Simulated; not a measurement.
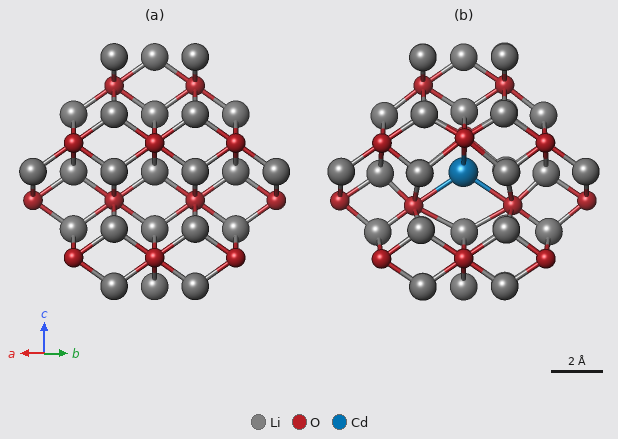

Left: perfect Li2O. Right: the same region with one point defect, after relaxing the atoms in a supercell of 96 sites. Style: ball-and-stick. Shown: the atoms within 5.4 Å of one point, in a slice 5.0 Å thick across the line of sight, along [110].

Computed with DFT, PBEsol, PAW, plane waves. (plane-wave cutoff 420 eV; k-point mesh 1 × 1 × 1; mesh shifted by (0.25, 0.25, 0.25); no spin polarisation) Fermi-Dirac smearing of 0.01 eV. A uniform background neutralises the charged cell. The axes drawn are those of the host's conventional cell.

Which defect is it?

A lithium atom is replaced by cadmium.

The charge state of the cell is −1.

What does the relaxation do around it?

In the host the Li atom has 4 O at 1.98 Å, 6 Li at 2.29 Å; the Cd atom ends with 4 O at 2.34 to 2.40 Å, 6 Li at 2.39 to 2.41 Å. Of the host's atoms, an oxygen atom moves furthest from its site, by 0.44 Å.

Limits of the set-up: the cell is charged, on a uniform background, and energies carry no finite-size correction.

The PBEsol relaxation behind this (96 atoms in its input) took 38 s on 7 threads of Arm Neoverse V2. Launch command: `dft run in.yaml --threads 7 --pin off --max-ram 13300MiB --runs-dir r --events-out ev --progress --plain`. The machine was shared, so the time is rough. The program was a development build.
